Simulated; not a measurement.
```yaml
crystal:
  lattice:
    - [2.60133, 0.00000, 2.60133]
    - [-2.60133, 2.60133, 0.00000]
    - [-10.40533, -10.40533, 10.40533]
  atoms:
    - { symbol: Re, position: [0.00000, 0.00000, 0.00000] }
    - { symbol: Re, position: [0.66667, 0.33333, 0.33333] }
    - { symbol: Re, position: [0.33333, 0.66667, 0.66667] }
    - { symbol: S, position: [0.00000, 0.00000, 0.25000] }
    - { symbol: S, position: [0.66667, 0.33333, 0.58333] }
    - { symbol: S, position: [0.33333, 0.66667, 0.91667] }
    - { symbol: Re, position: [0.33333, 0.66667, 0.16667] }
    - { symbol: Re, position: [0.00000, 0.00000, 0.50000] }
    - { symbol: Re, position: [0.66667, 0.33333, 0.83333] }
    - { symbol: S, position: [0.66667, 0.33333, 0.08333] }
    - { symbol: S, position: [0.33333, 0.66667, 0.41667] }
    - { symbol: S, position: [0.00000, 0.00000, 0.75000] }
```

Space group Fm-3m (the run itself found R-3m); started from the rock salt prototype, which need not be the ambient phase; computed pressure about −19 GPa in this cell; spin-polarised.

Method: DFT PBE, scalar-relativistic, plane waves, PAW.

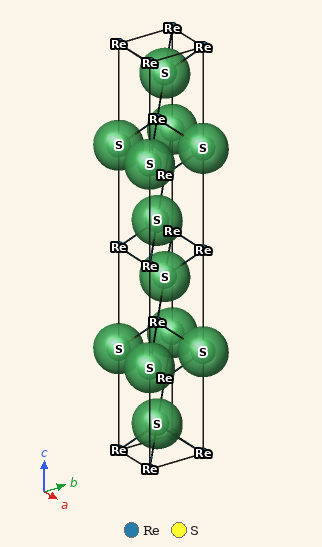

ReS. Isosurface of the electron localisation function at 0.65 (green), seen slightly off an axis. Only the valence region is drawn (cores and ρ < 0.01 e/Å³ removed). Sticks mark near contacts.

Core electrons are frozen (PAW), and the valence fields are smoothed inside the atomic spheres.

### Identify the bonds, lone pairs and shells in this picture.

At this value the surface marks out six regions wrapped around S (the valence shell of each), counted in one cell of 12 atoms. Any copies at cell faces, edges or corners count once.

Values along some short contacts:
Re–S (2.60 Å): the ELF peaks at about 0.85 in the valence shell of S, 0.8 Å from its nucleus, and is about 0.35 at the midpoint.

Time and hardware: the PBE single point behind this (4 atoms in its input) needed 61 s of wall time on one thread of Intel Xeon at 2.5 GHz (Skylake/Cascade Lake), with a peak memory of 0.6 GiB. Command: `dft run input.yaml --threads 1 --pin off --max-ram 2560MiB --backend cpu --events-out ev --progress --plain --runs-dir out`. The host was shared with other jobs. The program was a development build.
